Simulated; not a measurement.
**Molecular dynamics, with input and output: CH₃BOS (part 1 of 3)**

The run: molecular dynamics of CH₃BOS. Method and program: RKS BLYP/def2-SVP.

It belongs to a series of runs on one base structure; here: dynamics from the highest image of the converged band. Figures and captions count atoms from 1; the log counts them from 0 in places.

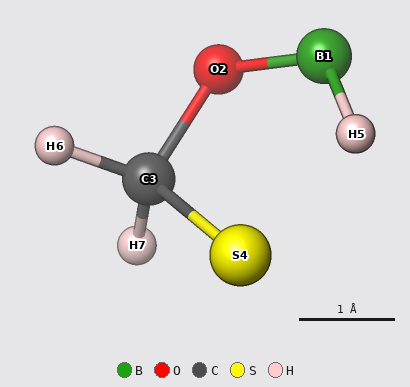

*The structure as given in the input (ball-and-stick view, seen at a tilt; atoms are numbered from 1 in the order of the input).*

**Input file**
```yaml
crystal:
  periodic: [false, false, false]
  atoms:
    - { symbol: B, position_ang: [-1.279329, 0.891922, 0.143924] }
    - { symbol: O, position_ang: [-0.260284, 0.625158, 0.936835] }
    - { symbol: C, position_ang: [0.650726, -0.285256, 0.271927] }
    - { symbol: S, position_ang: [-0.031161, -0.697916, -1.440414] }
    - { symbol: H, position_ang: [-1.392128, 0.377306, -1.057586] }
    - { symbol: H, position_ang: [1.635683, 0.214743, 0.201798] }
    - { symbol: H, position_ang: [0.737793, -1.193957, 0.897816] }
basis:
  gaussian: { orbitals: def2-SVP }
hamiltonian:
  xc: blyp
md:
  timestep: 0.5
  n_steps: 200
  ensemble: nve
  temperature: 300.0
  initial_velocities: maxwell_boltzmann
  seed: 8985
```

Machine: 1 thread of Intel Xeon (Sapphire Rapids), 64 GiB of memory available, shared host.

Launched with:
```bash
dft run input.yaml --threads 1 --pin off --max-ram 2048MiB --backend cpu --events-out ev --progress --plain --runs-dir out
```

**Output**
```
Engine: dft, x86_64-unknown-linux-gnu
Functional definition: BLYP
  parameter beta = 0.0042
  parameter a = 0.04918
  parameter b = 0.132
  parameter c = 0.2533
  parameter d = 0.349
  exchange = b88_x(beta = beta)
  correlation = lyp_c(a = a, b = b, c = c, d = d)
834 factors; their error is unknown
mean field evaluation 1: about -14630.3923 eV, gradient 4.5e1 eV
mean field evaluation 2: about -14608.0671 eV, gradient 1.1e2 eV
mean field evaluation 4: about -14634.2272 eV, gradient 1.3e1 eV
mean field evaluation 8: about -14634.7924 eV, gradient 1.7e-1 eV
mean field evaluation 16: about -14634.7509 eV, gradient 2.2e-4 eV
mean field -14634.75091622 eV, -537.8171763806 hartree, gradient 5.2e-5 eV, S^2 0.000000; 0 other end points of the search recorded, 0 dependent functions left out
the calculation of the forces begins
reference -14634.75119236 eV, -537.8171865285 hartree; 19, 19 occupied and 56, 56 virtual orbitals, 834 factors
md step     0: t =     0.00 fs  T =   300.0 K  F+E_penalty+E_count = -14634.75091622 eV  E_kin = 0.193890 eV  conserved = -14634.55702622 eV  (28 SCF iters)
these checks for a lower state are left out or cut short: starts, cluster_reference, orbital_swaps, neighbouring_geometries, increment
834 factors; their error is unknown
mean field -14634.74226479 eV, -537.8168584464 hartree, gradient 2.6e-5 eV, S^2 0.000000; 0 other end points of the search recorded, 0 dependent functions left out
the calculation of the forces begins
reference -14634.74254112 eV, -537.8168686013 hartree; 19, 19 occupied and 56, 56 virtual orbitals, 834 factors
md step     1: t =     0.50 fs  T =   286.7 K  F+E_penalty+E_count = -14634.74226479 eV  E_kin = 0.185293 eV  conserved = -14634.55697222 eV  (32 SCF iters)
[... from here on the SCF iterations and repeated set-up lines of each step are left out, up to the last step ...]
md step     2: t =     1.00 fs  T =   249.9 K  F+E_penalty+E_count = -14634.71810831 eV  E_kin = 0.161519 eV  conserved = -14634.55658919 eV  (32 SCF iters)
md step     3: t =     1.50 fs  T =   199.4 K  F+E_penalty+E_count = -14634.68481911 eV  E_kin = 0.128853 eV  conserved = -14634.55596636 eV  (32 SCF iters)
md step     4: t =     2.00 fs  T =   150.0 K  F+E_penalty+E_count = -14634.65229858 eV  E_kin = 0.096958 eV  conserved = -14634.55534094 eV  (32 SCF iters)
md step     5: t =     2.50 fs  T =   116.5 K  F+E_penalty+E_count = -14634.63030539 eV  E_kin = 0.075310 eV  conserved = -14634.55499584 eV  (32 SCF iters)
md step     6: t =     3.00 fs  T =   106.9 K  F+E_penalty+E_count = -14634.62420190 eV  E_kin = 0.069117 eV  conserved = -14634.55508523 eV  (33 SCF iters)
md step     7: t =     3.50 fs  T =   119.3 K  F+E_penalty+E_count = -14634.63265804 eV  E_kin = 0.077128 eV  conserved = -14634.55552963 eV  (33 SCF iters)
md step     8: t =     4.00 fs  T =   143.5 K  F+E_penalty+E_count = -14634.64881519 eV  E_kin = 0.092736 eV  conserved = -14634.55607897 eV  (33 SCF iters)
md step     9: t =     4.50 fs  T =   166.4 K  F+E_penalty+E_count = -14634.66401557 eV  E_kin = 0.107535 eV  conserved = -14634.55648063 eV  (33 SCF iters)
md step    10: t =     5.00 fs  T =   178.0 K  F+E_penalty+E_count = -14634.67167041 eV  E_kin = 0.115064 eV  conserved = -14634.55660684 eV  (33 SCF iters)
md step    11: t =     5.50 fs  T =   174.6 K  F+E_penalty+E_count = -14634.66934549 eV  E_kin = 0.112874 eV  conserved = -14634.55647136 eV  (33 SCF iters)
md step    12: t =     6.00 fs  T =   158.7 K  F+E_penalty+E_count = -14634.65871114 eV  E_kin = 0.102540 eV  conserved = -14634.55617121 eV  (34 SCF iters)
md step    13: t =     6.50 fs  T =   136.7 K  F+E_penalty+E_count = -14634.64414363 eV  E_kin = 0.088322 eV  conserved = -14634.55582128 eV  (34 SCF iters)
md step    14: t =     7.00 fs  T =   116.7 K  F+E_penalty+E_count = -14634.63096254 eV  E_kin = 0.075448 eV  conserved = -14634.55551428 eV  (34 SCF iters)
md step    15: t =     7.50 fs  T =   106.2 K  F+E_penalty+E_count = -14634.62394112 eV  E_kin = 0.068632 eV  conserved = -14634.55530938 eV  (34 SCF iters)
md step    16: t =     8.00 fs  T =   110.0 K  F+E_penalty+E_count = -14634.62630885 eV  E_kin = 0.071072 eV  conserved = -14634.55523697 eV  (34 SCF iters)
md step    17: t =     8.50 fs  T =   129.8 K  F+E_penalty+E_count = -14634.63921351 eV  E_kin = 0.083907 eV  conserved = -14634.55530677 eV  (29 SCF iters)
md step    18: t =     9.00 fs  T =   164.0 K  F+E_penalty+E_count = -14634.66153775 eV  E_kin = 0.106025 eV  conserved = -14634.55551272 eV  (33 SCF iters)
md step    19: t =     9.50 fs  T =   207.6 K  F+E_penalty+E_count = -14634.69000125 eV  E_kin = 0.134169 eV  conserved = -14634.55583231 eV  (32 SCF iters)
md step    20: t =    10.00 fs  T =   252.7 K  F+E_penalty+E_count = -14634.71956089 eV  E_kin = 0.163341 eV  conserved = -14634.55621972 eV  (32 SCF iters)
md step    21: t =    10.50 fs  T =   290.3 K  F+E_penalty+E_count = -14634.74419742 eV  E_kin = 0.187599 eV  conserved = -14634.55659843 eV  (32 SCF iters)
md step    22: t =    11.00 fs  T =   311.5 K  F+E_penalty+E_count = -14634.75817982 eV  E_kin = 0.201320 eV  conserved = -14634.55686027 eV  (32 SCF iters)
md step    23: t =    11.50 fs  T =   310.8 K  F+E_penalty+E_count = -14634.75776811 eV  E_kin = 0.200879 eV  conserved = -14634.55688871 eV  (32 SCF iters)
md step    24: t =    12.00 fs  T =   288.3 K  F+E_penalty+E_count = -14634.74297077 eV  E_kin = 0.186360 eV  conserved = -14634.55661078 eV  (32 SCF iters)
md step    25: t =    12.50 fs  T =   251.4 K  F+E_penalty+E_count = -14634.71853390 eV  E_kin = 0.162465 eV  conserved = -14634.55606922 eV  (32 SCF iters)
md step    26: t =    13.00 fs  T =   213.0 K  F+E_penalty+E_count = -14634.69313098 eV  E_kin = 0.137674 eV  conserved = -14634.55545664 eV  (32 SCF iters)
md step    27: t =    13.50 fs  T =   187.7 K  F+E_penalty+E_count = -14634.67633173 eV  E_kin = 0.121281 eV  conserved = -14634.55505120 eV  (32 SCF iters)
md step    28: t =    14.00 fs  T =   184.7 K  F+E_penalty+E_count = -14634.67440191 eV  E_kin = 0.119348 eV  conserved = -14634.55505424 eV  (32 SCF iters)
md step    29: t =    14.50 fs  T =   204.0 K  F+E_penalty+E_count = -14634.68731074 eV  E_kin = 0.131858 eV  conserved = -14634.55545257 eV  (32 SCF iters)
md step    30: t =    15.00 fs  T =   236.6 K  F+E_penalty+E_count = -14634.70892601 eV  E_kin = 0.152897 eV  conserved = -14634.55602949 eV  (32 SCF iters)
md step    31: t =    15.50 fs  T =   268.8 K  F+E_penalty+E_count = -14634.73023025 eV  E_kin = 0.173715 eV  conserved = -14634.55651514 eV  (32 SCF iters)
md step    32: t =    16.00 fs  T =   288.8 K  F+E_penalty+E_count = -14634.74341132 eV  E_kin = 0.186675 eV  conserved = -14634.55673635 eV  (32 SCF iters)
md step    33: t =    16.50 fs  T =   290.8 K  F+E_penalty+E_count = -14634.74460339 eV  E_kin = 0.187937 eV  conserved = -14634.55666651 eV  (32 SCF iters)
md step    34: t =    17.00 fs  T =   275.5 K  F+E_penalty+E_count = -14634.73444969 eV  E_kin = 0.178065 eV  conserved = -14634.55638428 eV  (32 SCF iters)
md step    35: t =    17.50 fs  T =   249.1 K  F+E_penalty+E_count = -14634.71701050 eV  E_kin = 0.161005 eV  conserved = -14634.55600580 eV  (32 SCF iters)
md step    36: t =    18.00 fs  T =   220.3 K  F+E_penalty+E_count = -14634.69800551 eV  E_kin = 0.142369 eV  conserved = -14634.55563638 eV  (29 SCF iters)
md step    37: t =    18.50 fs  T =   197.7 K  F+E_penalty+E_count = -14634.68314895 eV  E_kin = 0.127798 eV  conserved = -14634.55535057 eV  (32 SCF iters)
md step    38: t =    19.00 fs  T =   188.3 K  F+E_penalty+E_count = -14634.67691943 eV  E_kin = 0.121727 eV  conserved = -14634.55519269 eV  (31 SCF iters)
md step    39: t =    19.50 fs  T =   195.9 K  F+E_penalty+E_count = -14634.68180285 eV  E_kin = 0.126620 eV  conserved = -14634.55518334 eV  (31 SCF iters)
md step    40: t =    20.00 fs  T =   220.6 K  F+E_penalty+E_count = -14634.69792931 eV  E_kin = 0.142604 eV  conserved = -14634.55532511 eV  (31 SCF iters)
md step    41: t =    20.50 fs  T =   259.1 K  F+E_penalty+E_count = -14634.72302973 eV  E_kin = 0.167427 eV  conserved = -14634.55560310 eV  (31 SCF iters)
md step    42: t =    21.00 fs  T =   304.4 K  F+E_penalty+E_count = -14634.75270831 eV  E_kin = 0.196729 eV  conserved = -14634.55597904 eV  (31 SCF iters)
md step    43: t =    21.50 fs  T =   347.7 K  F+E_penalty+E_count = -14634.78110815 eV  E_kin = 0.224725 eV  conserved = -14634.55638311 eV  (31 SCF iters)
md step    44: t =    22.00 fs  T =   379.6 K  F+E_penalty+E_count = -14634.80207727 eV  E_kin = 0.245367 eV  conserved = -14634.55671003 eV  (31 SCF iters)
md step    45: t =    22.50 fs  T =   393.0 K  F+E_penalty+E_count = -14634.81085146 eV  E_kin = 0.254018 eV  conserved = -14634.55683384 eV  (31 SCF iters)
md step    46: t =    23.00 fs  T =   385.8 K  F+E_penalty+E_count = -14634.80597638 eV  E_kin = 0.249321 eV  conserved = -14634.55665535 eV  (31 SCF iters)
md step    47: t =    23.50 fs  T =   362.9 K  F+E_penalty+E_count = -14634.79071997 eV  E_kin = 0.234544 eV  conserved = -14634.55617607 eV  (31 SCF iters)
md step    48: t =    24.00 fs  T =   336.3 K  F+E_penalty+E_count = -14634.77288168 eV  E_kin = 0.217328 eV  conserved = -14634.55555350 eV  (31 SCF iters)
md step    49: t =    24.50 fs  T =   320.6 K  F+E_penalty+E_count = -14634.76225941 eV  E_kin = 0.207193 eV  conserved = -14634.55506673 eV  (31 SCF iters)
md step    50: t =    25.00 fs  T =   327.1 K  F+E_penalty+E_count = -14634.76639969 eV  E_kin = 0.211434 eV  conserved = -14634.55496566 eV  (31 SCF iters)
md step    51: t =    25.50 fs  T =   358.3 K  F+E_penalty+E_count = -14634.78687117 eV  E_kin = 0.231568 eV  conserved = -14634.55530362 eV  (30 SCF iters)
md step    52: t =    26.00 fs  T =   406.3 K  F+E_penalty+E_count = -14634.81847316 eV  E_kin = 0.262572 eV  conserved = -14634.55590155 eV  (31 SCF iters)
md step    53: t =    26.50 fs  T =   457.1 K  F+E_penalty+E_count = -14634.85189066 eV  E_kin = 0.295414 eV  conserved = -14634.55647647 eV  (31 SCF iters)
md step    54: t =    27.00 fs  T =   496.9 K  F+E_penalty+E_count = -14634.87796398 eV  E_kin = 0.321153 eV  conserved = -14634.55681064 eV  (31 SCF iters)
md step    55: t =    27.50 fs  T =   517.2 K  F+E_penalty+E_count = -14634.89108848 eV  E_kin = 0.334254 eV  conserved = -14634.55683400 eV  (29 SCF iters)
md step    56: t =    28.00 fs  T =   516.5 K  F+E_penalty+E_count = -14634.89044405 eV  E_kin = 0.333842 eV  conserved = -14634.55660170 eV  (31 SCF iters)
md step    57: t =    28.50 fs  T =   499.9 K  F+E_penalty+E_count = -14634.87928669 eV  E_kin = 0.323060 eV  conserved = -14634.55622642 eV  (31 SCF iters)
md step    58: t =    29.00 fs  T =   475.7 K  F+E_penalty+E_count = -14634.86326829 eV  E_kin = 0.307447 eV  conserved = -14634.55582166 eV  (31 SCF iters)
md step    59: t =    29.50 fs  T =   453.6 K  F+E_penalty+E_count = -14634.84865605 eV  E_kin = 0.293181 eV  conserved = -14634.55547472 eV  (31 SCF iters)
md step    60: t =    30.00 fs  T =   442.0 K  F+E_penalty+E_count = -14634.84090676 eV  E_kin = 0.285664 eV  conserved = -14634.55524265 eV  (31 SCF iters)
md step    61: t =    30.50 fs  T =   446.5 K  F+E_penalty+E_count = -14634.84370210 eV  E_kin = 0.288544 eV  conserved = -14634.55515791 eV  (30 SCF iters)
md step    62: t =    31.00 fs  T =   469.1 K  F+E_penalty+E_count = -14634.85838738 eV  E_kin = 0.303153 eV  conserved = -14634.55523428 eV  (31 SCF iters)
md step    63: t =    31.50 fs  T =   507.9 K  F+E_penalty+E_count = -14634.88374161 eV  E_kin = 0.328274 eV  conserved = -14634.55546745 eV  (31 SCF iters)
md step    64: t =    32.00 fs  T =   557.4 K  F+E_penalty+E_count = -14634.91607154 eV  E_kin = 0.360242 eV  conserved = -14634.55582966 eV  (31 SCF iters)
md step    65: t =    32.50 fs  T =   608.8 K  F+E_penalty+E_count = -14634.94970564 eV  E_kin = 0.393445 eV  conserved = -14634.55626103 eV  (31 SCF iters)
md step    66: t =    33.00 fs  T =   651.9 K  F+E_penalty+E_count = -14634.97800721 eV  E_kin = 0.421344 eV  conserved = -14634.55666288 eV  (31 SCF iters)
md step    67: t =    33.50 fs  T =   677.8 K  F+E_penalty+E_count = -14634.99497087 eV  E_kin = 0.438065 eV  conserved = -14634.55690621 eV  (31 SCF iters)
md step    68: t =    34.00 fs  T =   681.4 K  F+E_penalty+E_count = -14634.99722688 eV  E_kin = 0.440358 eV  conserved = -14634.55686877 eV  (31 SCF iters)
md step    69: t =    34.50 fs  T =   664.3 K  F+E_penalty+E_count = -14634.98584600 eV  E_kin = 0.429342 eV  conserved = -14634.55650355 eV  (31 SCF iters)
md step    70: t =    35.00 fs  T =   635.9 K  F+E_penalty+E_count = -14634.96690546 eV  E_kin = 0.410996 eV  conserved = -14634.55590926 eV  (30 SCF iters)
md step    71: t =    35.50 fs  T =   610.4 K  F+E_penalty+E_count = -14634.94983898 eV  E_kin = 0.394508 eV  conserved = -14634.55533146 eV  (31 SCF iters)
md step    72: t =    36.00 fs  T =   601.3 K  F+E_penalty+E_count = -14634.94364616 eV  E_kin = 0.388597 eV  conserved = -14634.55504946 eV  (31 SCF iters)
md step    73: t =    36.50 fs  T =   615.0 K  F+E_penalty+E_count = -14634.95269912 eV  E_kin = 0.397499 eV  conserved = -14634.55519979 eV  (31 SCF iters)
md step    74: t =    37.00 fs  T =   648.3 K  F+E_penalty+E_count = -14634.97470485 eV  E_kin = 0.419020 eV  conserved = -14634.55568490 eV  (28 SCF iters)
md step    75: t =    37.50 fs  T =   689.9 K  F+E_penalty+E_count = -14635.00213695 eV  E_kin = 0.445887 eV  conserved = -14634.55624998 eV  (31 SCF iters)
md step    76: t =    38.00 fs  T =   726.3 K  F+E_penalty+E_count = -14635.02604835 eV  E_kin = 0.469398 eV  conserved = -14634.55665026 eV  (31 SCF iters)
md step    77: t =    38.50 fs  T =   747.4 K  F+E_penalty+E_count = -14635.03983916 eV  E_kin = 0.483071 eV  conserved = -14634.55676766 eV  (31 SCF iters)
md step    78: t =    39.00 fs  T =   749.8 K  F+E_penalty+E_count = -14635.04120095 eV  E_kin = 0.484581 eV  conserved = -14634.55661976 eV  (31 SCF iters)
md step    79: t =    39.50 fs  T =   736.0 K  F+E_penalty+E_count = -14635.03199689 eV  E_kin = 0.475693 eV  conserved = -14634.55630385 eV  (31 SCF iters)
md step    80: t =    40.00 fs  T =   713.2 K  F+E_penalty+E_count = -14635.01686128 eV  E_kin = 0.460928 eV  conserved = -14634.55593290 eV  (31 SCF iters)
md step    81: t =    40.50 fs  T =   689.9 K  F+E_penalty+E_count = -14635.00146090 eV  E_kin = 0.445862 eV  conserved = -14634.55559874 eV  (30 SCF iters)
md step    82: t =    41.00 fs  T =   674.1 K  F+E_penalty+E_count = -14634.99101286 eV  E_kin = 0.435651 eV  conserved = -14634.55536207 eV  (31 SCF iters)
md step    83: t =    41.50 fs  T =   671.5 K  F+E_penalty+E_count = -14634.98926594 eV  E_kin = 0.434010 eV  conserved = -14634.55525571 eV  (31 SCF iters)
md step    84: t =    42.00 fs  T =   684.9 K  F+E_penalty+E_count = -14634.99792534 eV  E_kin = 0.442633 eV  conserved = -14634.55529222 eV  (30 SCF iters)
md step    85: t =    42.50 fs  T =   713.2 K  F+E_penalty+E_count = -14635.01642497 eV  E_kin = 0.460957 eV  conserved = -14634.55546796 eV  (31 SCF iters)
md step    86: t =    43.00 fs  T =   752.3 K  F+E_penalty+E_count = -14635.04198584 eV  E_kin = 0.486223 eV  conserved = -14634.55576320 eV  (31 SCF iters)
md step    87: t =    43.50 fs  T =   795.0 K  F+E_penalty+E_count = -14635.06996877 eV  E_kin = 0.513834 eV  conserved = -14634.55613522 eV  (31 SCF iters)
md step    88: t =    44.00 fs  T =   832.6 K  F+E_penalty+E_count = -14635.09460927 eV  E_kin = 0.538099 eV  conserved = -14634.55651041 eV  (31 SCF iters)
md step    89: t =    44.50 fs  T =   856.3 K  F+E_penalty+E_count = -14635.11023305 eV  E_kin = 0.553450 eV  conserved = -14634.55678300 eV  (31 SCF iters)
md step    90: t =    45.00 fs  T =   860.4 K  F+E_penalty+E_count = -14635.11292979 eV  E_kin = 0.556094 eV  conserved = -14634.55683569 eV  (31 SCF iters)
md step    91: t =    45.50 fs  T =   844.4 K  F+E_penalty+E_count = -14635.10232933 eV  E_kin = 0.545740 eV  conserved = -14634.55658951 eV  (30 SCF iters)
md step    92: t =    46.00 fs  T =   814.8 K  F+E_penalty+E_count = -14635.08267823 eV  E_kin = 0.526600 eV  conserved = -14634.55607866 eV  (31 SCF iters)
md step    93: t =    46.50 fs  T =   784.0 K  F+E_penalty+E_count = -14635.06217060 eV  E_kin = 0.506685 eV  conserved = -14634.55548562 eV  (29 SCF iters)
md step    94: t =    47.00 fs  T =   765.9 K  F+E_penalty+E_count = -14635.05007489 eV  E_kin = 0.494993 eV  conserved = -14634.55508201 eV  (31 SCF iters)
md step    95: t =    47.50 fs  T =   769.9 K  F+E_penalty+E_count = -14635.05262878 eV  E_kin = 0.497558 eV  conserved = -14634.55507116 eV  (30 SCF iters)
md step    96: t =    48.00 fs  T =   796.2 K  F+E_penalty+E_count = -14635.07000486 eV  E_kin = 0.514554 eV  conserved = -14634.55545122 eV  (31 SCF iters)
md step    97: t =    48.50 fs  T =   836.0 K  F+E_penalty+E_count = -14635.09632553 eV  E_kin = 0.540306 eV  conserved = -14634.55601992 eV  (31 SCF iters)
md step    98: t =    49.00 fs  T =   876.0 K  F+E_penalty+E_count = -14635.12267057 eV  E_kin = 0.566157 eV  conserved = -14634.55651344 eV  (30 SCF iters)
md step    99: t =    49.50 fs  T =   904.1 K  F+E_penalty+E_count = -14635.14108313 eV  E_kin = 0.584330 eV  conserved = -14634.55675320 eV  (29 SCF iters)
md step   100: t =    50.00 fs  T =   914.0 K  F+E_penalty+E_count = -14635.14739460 eV  E_kin = 0.590693 eV  conserved = -14634.55670154 eV  (31 SCF iters)
md step   101: t =    50.50 fs  T =   906.0 K  F+E_penalty+E_count = -14635.14195453 eV  E_kin = 0.585526 eV  conserved = -14634.55642884 eV  (30 SCF iters)
md step   102: t =    51.00 fs  T =   886.0 K  F+E_penalty+E_count = -14635.12866740 eV  E_kin = 0.572618 eV  conserved = -14634.55604946 eV  (30 SCF iters)
md step   103: t =    51.50 fs  T =   862.7 K  F+E_penalty+E_count = -14635.11326596 eV  E_kin = 0.557594 eV  conserved = -14634.55567197 eV  (30 SCF iters)
md step   104: t =    52.00 fs  T =   845.1 K  F+E_penalty+E_count = -14635.10159469 eV  E_kin = 0.546218 eV  conserved = -14634.55537668 eV  (30 SCF iters)
md step   105: t =    52.50 fs  T =   840.3 K  F+E_penalty+E_count = -14635.09829081 eV  E_kin = 0.543078 eV  conserved = -14634.55521280 eV  (30 SCF iters)
md step   106: t =    53.00 fs  T =   852.1 K  F+E_penalty+E_count = -14635.10594669 eV  E_kin = 0.550743 eV  conserved = -14634.55520365 eV  (30 SCF iters)
md step   107: t =    53.50 fs  T =   880.9 K  F+E_penalty+E_count = -14635.12469852 eV  E_kin = 0.569347 eV  conserved = -14634.55535197 eV  (30 SCF iters)
```

The BLYP/def2-SVP dynamics run behind this (7 atoms in its input) took 4.2 min of wall time on one thread of Intel Xeon Platinum 8488C (Sapphire Rapids). The machine was shared, and the program was a development build.
